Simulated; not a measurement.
# FHOSi2: what the fields show

Input

```
crystal:
  periodic: [false, false, false]
  atoms:
    - {symbol: F, position_ang: [1.513121, -0.760598, -0.334894]}
    - {symbol: O, position_ang: [-0.568900, 0.661462, -0.884189]}
    - {symbol: Si, position_ang: [-0.088989, -0.796093, -0.022574]}
    - {symbol: Si, position_ang: [-0.390497, 1.832472, 0.271408]}
    - {symbol: H, position_ang: [-0.051085, 0.682826, 1.373540]}
basis:
  gaussian: {orbitals: def2-TZVPD}
hamiltonian: {xc: pbe0}
output: {forces: true, orbitals: {seedname: orbitals}}
```

Run with:

```sh
dft run input.yaml --threads 1 --pin off --max-ram 2610MiB --events-out events.jsonl --progress --plain --runs-dir runs
```

Geometry: B3LYP/6-31G*.

Level of theory: isolated molecule in a Gaussian basis; Kohn-Sham density functional theory, functional PBE0.

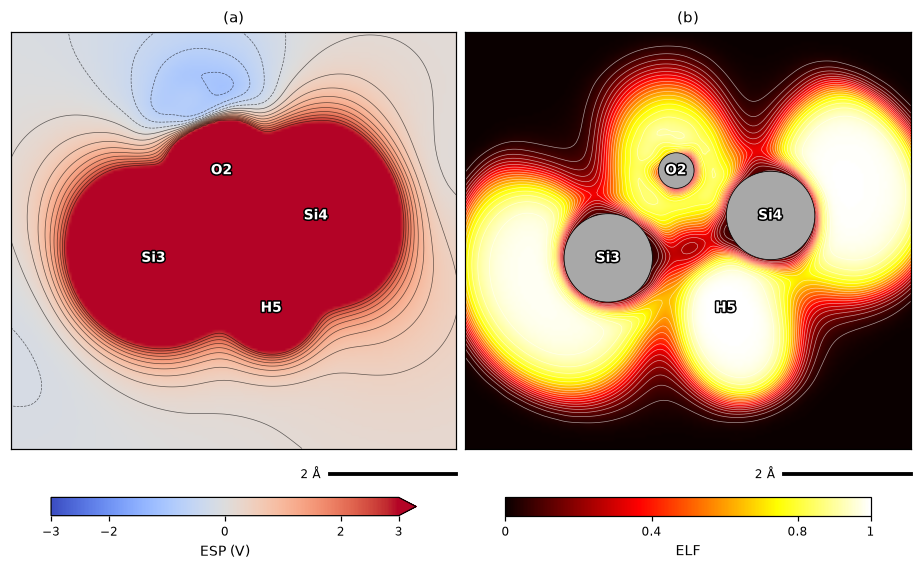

Figure 1. (a) electrostatic potential; (b) ELF on the plane of atoms O2, Si4 and H5. Grey discs cover the atomic cores in the ELF map.

Q: What does the map show?

A: The section cuts through O, Si and H sites. Si–O (1.65 Å): the ELF peaks at about 0.85 between the atoms; a polar covalent bond. Si–H (1.63 Å): the ELF climbs to about 1 towards the hydrogen, as it does in any bond to H. Si–O (1.76 Å): the ELF peaks at about 0.85 between the atoms, as expected for a shared but strongly polarised pair. The ELF also peaks beside Si3, Si4 and O2, away from the bonds: lone-pair regions. In this plane, outside the dense part of the molecule, the potential is most negative (−1.1 V) near O2.

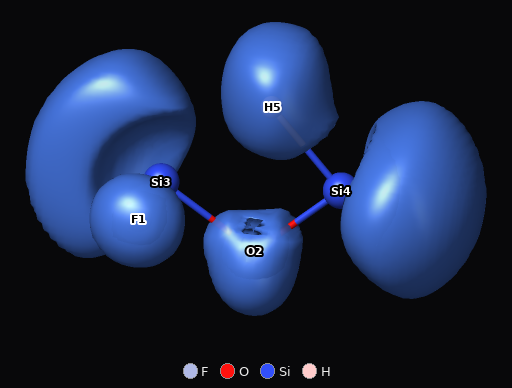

Figure 2. Isosurface of the ELF at 0.8 (blue), seen at a tilt. Only the valence region is drawn (cores and ρ < 0.01 e/Å³ removed).

Q: Describe the localisation domains.

A: At this value the surface marks out one region around a hydrogen nucleus, two lobes on Si, pointing away from the bonds (lone pairs), one region wrapped around F (its lone pairs, merged into a ring or cap) and one region wrapped around O (its lone pairs, merged into a ring or cap). Along the contacts the grid gives the following. Si–F (1.63 Å): the ELF peaks at about 0.85 in the valence shell of F, 0.6 Å from its nucleus, and is about 0.40 at the midpoint.

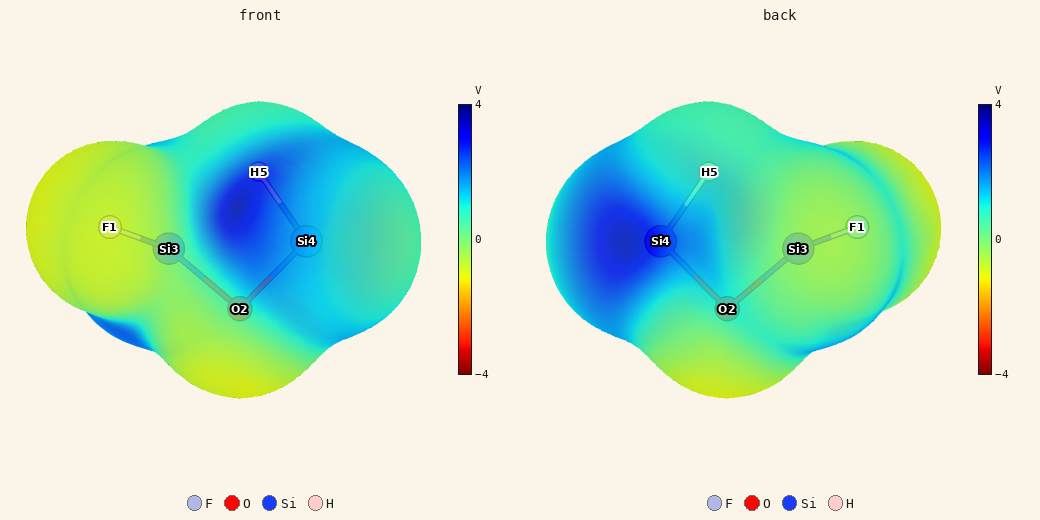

Figure 3. The molecular electrostatic potential painted on the density surface at 0.004 e/bohr³, seen from the front and from behind; the colour scale runs from red (negative) to blue (positive).

Q: Describe the electrostatic potential map.

A: The most negative region (about −1.1 V) lies over F1 and O2, the most positive (about +3.4 V) over Si4.

Q: How polar is the molecule by this calculation?

A: Its dipole moment is 2.01 D.

Cost: the run behind this (5 atoms in its input) took 8.4 s on one thread of Intel Xeon at 2.7 GHz. The host was shared with other jobs. The program was a development build.
